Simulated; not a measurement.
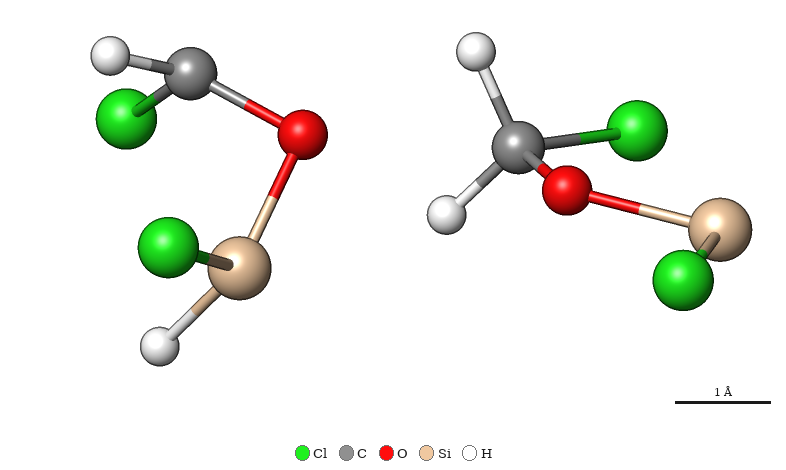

Two geometries of CH2Cl2OSi (coarse preliminary run), drawn at one scale. One is the start of a relaxation, the other its converged end. The picture is a ball-and-stick view, seen from a free direction.

Level of theory: RKS PBE-D4/def2-SVP. Set-up: force threshold 0.03 eV/Å; at most 200 steps.

Q: Which of the two is the end point?

A: The right one is the relaxed one. The start comes from a force field. After 22 accepted moves (23 points after the start) the energy has fallen by 67.5 kcal/mol. Largest force component: 3.7 eV/Å at the start, 0.017 eV/Å at the end. The line search rejected the trial step at point 8 of the run, counted from 0. An H atom moves most after the best rigid fit: 1.91 Å. By element the largest moves are H 1.91 Å, O 1.56 Å, Cl 1.45 Å, Si 1.10 Å, C 1.06 Å. Some distances before and after: H–Si 1.454 → 3.503 Å, C–H 2.893 → 1.109 Å, C–Si 2.317 → 2.793 Å, Cl–Si 2.022 → 2.116 Å. New bonds form: C–H (2.89 → 1.11 Å). Bonds break: H–Si (1.45 → 3.50 Å). Among the angles between lasting bonds that change: C–O–Si 98.6° → 129.3°, O–Si–Cl 109.6° → 96.3°, O–C–H 120.9° → 110.6°. Among other motions, groups turn about O–Si by about 95°.

Cost: the run behind this (7 atoms in its input) took 45 s of wall time on 2 threads of Arm Neoverse V1. Command: `dft run in.yaml --threads 2 --pin off --events-out ev --progress --plain --max-ram 4352MiB`. The host was shared with other jobs. The program was a development build.
